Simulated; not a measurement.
## Run report: C3H8Cl3NSn, single-point calculation

System: C3H8Cl3NSn, SMILES CC[N](C)[Sn]([Cl])([Cl])[Cl].
Method: RKS B2PLYP/def2-TZVPP.

The geometry comes from this level: PBE0-D4/def2-TZVP.

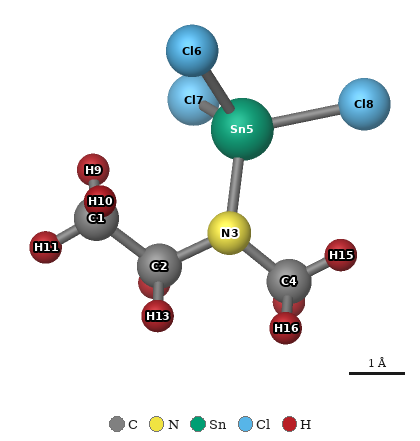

Fig. 1: The structure as given in the input (ball-and-stick view, seen on its broad side; atoms are numbered from 1 in the order of the input). Sticks mark near contacts. Bond lengths as drawn: Cl–Sn 2.30 to 2.32 Å, C–C 1.51 Å, C–H 1.09 to 1.10 Å, C–N 1.45 Å and N–Sn 2.00 Å.

Input
```yaml
crystal:
  periodic: [false, false, false]
  atoms:
    - {symbol: C, position_ang: [-1.588612, 0.377483, -1.145238]}
    - {symbol: C, position_ang: [-1.166251, -0.144191, 0.209289]}
    - {symbol: N, position_ang: [0.192187, 0.229995, 0.569737]}
    - {symbol: C, position_ang: [0.549492, -0.198885, 1.909818]}
    - {symbol: Sn, position_ang: [1.606195, 0.052862, -0.837459]}
    - {symbol: Cl, position_ang: [1.587479, 1.798566, -2.335668]}
    - {symbol: Cl, position_ang: [1.466493, -1.892833, -2.091042]}
    - {symbol: Cl, position_ang: [3.669731, 0.089284, 0.189849]}
    - {symbol: H, position_ang: [-1.020319, -0.085153, -1.960155]}
    - {symbol: H, position_ang: [-1.462341, 1.459710, -1.208273]}
    - {symbol: H, position_ang: [-2.637967, 0.139724, -1.327913]}
    - {symbol: H, position_ang: [-1.308079, -1.235815, 0.251744]}
    - {symbol: H, position_ang: [-1.821411, 0.281412, 0.981023]}
    - {symbol: H, position_ang: [0.433486, -1.281185, 2.064545]}
    - {symbol: H, position_ang: [1.578617, 0.073645, 2.146314]}
    - {symbol: H, position_ang: [-0.101698, 0.312683, 2.627631]}
basis:
  gaussian: {orbitals: def2-TZVPP, fitting: {mean_field: cc-pVTZ-jkfit}, point_charges: [{charge: -1.00, position_ang: [6.768, 0.032, -0.151]}]}
hamiltonian: {xc: {name: B2PLYP}, dispersion: d4}
output: {forces: true}
```

Hardware: 5 CPU threads, shared host.

Launch command:
```bash
dft run in.yaml --threads 5 --pin off --events-out ev --progress --plain --max-ram 66560MiB --backend cuda --devices 0, --max-vram 37GiB
```

The program's output
```
Error: invalid value for `hamiltonian.dispersion`: no damping is tabulated for this functional; type it, or the functional that lends it
```

What the run reported

| quantity | value |
| --- | --- |
| outcome | refused by the program |

Diagnosis

This input holds a deliberate fault: damping. The program refused the input: “invalid value for `hamiltonian.dispersion`: no damping is tabulated for this functional; type it, or the functional that lends it”

The run behind this (16 atoms in its input) lasted 0.05 s of wall time on one NVIDIA H100 GPU, with 5 threads of AMD EPYC 7R13. The machine and GPU were shared, so the time is rough. The program was a development build.
